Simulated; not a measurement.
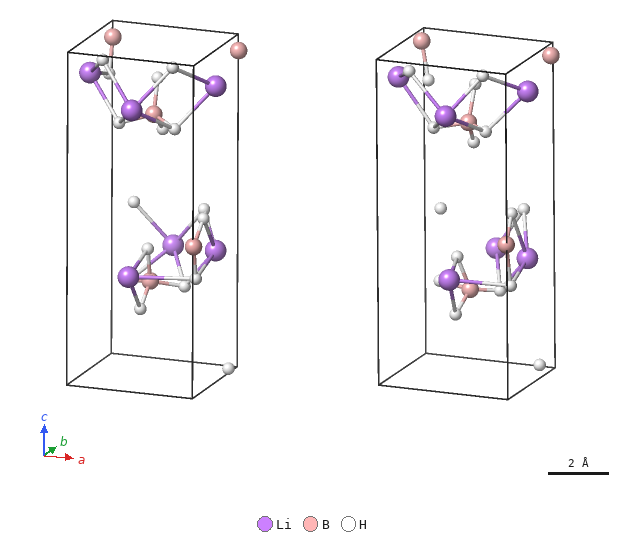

Two geometries of solid LiBH$_{4}$ (a generated structure, set up in P1) (coarse preliminary run), drawn at one scale. One is the start of a relaxation, the other its converged end. Style: ball-and-stick. Shown: the cell of the calculation, slightly off an axis.

All numbers below come from DFT PBE, scalar-relativistic, plane waves, PAW. Set-up: plane-wave cutoff 420 eV; k-point mesh 4 × 4 × 1; occupations gaussian; smearing width 0.1 eV; no spin polarisation; cell and atoms relaxed; force threshold 0.025 eV/Å; at most 60 steps.

**Which of the two is the end point?**

The left one is the relaxed one. An H atom moves most relative to the cell: 0.43 Å along [3 −2 −1]. Largest moves by element: H 0.43 Å, B 0.28 Å, Li 0.27 Å. The drawn cell changes as follows: a 4.584 → 4.480 Å (−2.3 %), b 4.680 → 4.598 Å (−1.8 %), c 11.349 → 11.601 Å (+2.2 %), α 91.1° → 90.7°, β 91.8° → 90.8°, γ 88.5° → 90.0°; the volume changes by −1.8 %. Some distances before and after: H–Li 2.387 → 1.953 Å, H–Li 2.364 → 2.017 Å, H–Li 2.383 → 2.041 Å, B–H 0.894 → 1.228 Å. New bonds form: H–Li (2.39 → 1.95 Å). Among the angles between lasting bonds that change: H–B–H 80.4° → 109.7°, H–B–H 82.7° → 109.7°, H–B–H 132.0° → 108.3°. The space group stays P1 (No. 1). Over 5 accepted moves (6 points after the start) the energy falls by 6.004 eV per cell of the calculation. Largest force component: 13 eV/Å at the start, 0.003 eV/Å at the end. Pressure: 1.58 GPa at the start and −0.02 GPa at the end. The SCF was repeated once at an unchanged geometry on a basis and grid sized afresh for the cell, which shifted the energy by 2.5 meV per cell of the calculation at most. Cost: 120 s on 1 thread of Arm Neoverse N1 (shared host), peak memory 0.42 GiB.
